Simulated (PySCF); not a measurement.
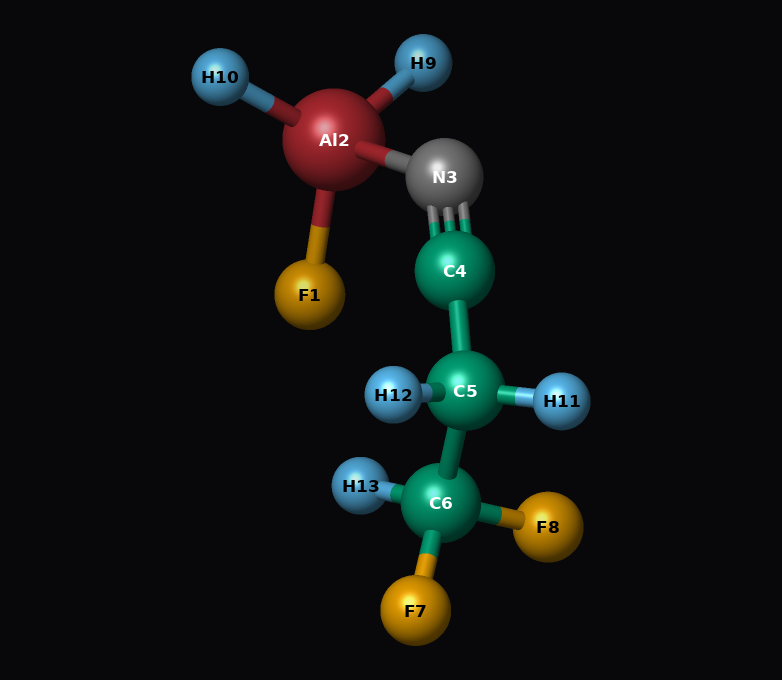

Computed geometry: GFN2-xTB optimisation. No frequency run is at hand to confirm it as a minimum. Properties computed with B3LYP/pcJ-1 indirect spin-spin coupling, non-relativistic, gas phase (PySCF 2.14.0). Isotopes: 27Al, 13C, 19F, 1H, 15N.

Give the spin–spin coupling constants of these pairs, with the number of bonds between them: F1/Al2, N3/C4, F1/H9, F1/N3, N3/H9, C5/F7, C5/F8, F7/F8, F8/H13, F1/C4, N3/H12, N3/H11, F7/H12, F7/H11.

| pair | bonds apart | J (Hz) |
| --- | --- | --- |
| F1, Al2 | 1 | −283.4 |
| N3, C4 | 1 | −32.8 |
| F1, H9 | 2 | 54.4 |
| F1, N3 | 2 | 2.7 |
| N3, H9 | 2 | −8.6 |
| C5, F7 | 2 | 33.0 |
| C5, F8 | 2 | 25.1 |
| F7, F8 | 2 | 257.8 |
| F8, H13 | 2 | 59.4 |
| F1, C4 | 3 | 1.6 |
| N3, H12 | 3 | −2.2 |
| N3, H11 | 3 | −2.0 |
| F7, H12 | 3 | 5.9 |
| F7, H11 | 3 | 0.5 |

Density functionals are unreliable for couplings to fluorine, so those rows may be far off.

The geometry is semi-empirical. Around Al such bond lengths and angles can be off by a tenth of an ångström or more and by several degrees, and values that hang on the shape move with them.

Timing: the B3LYP/pcJ-1 indirect spin-spin coupling run behind this (13 atoms in its input) took 97 s on one thread of Arm Neoverse V1, with a peak memory of 1.1 GiB. The host was shared, so the time is rough.
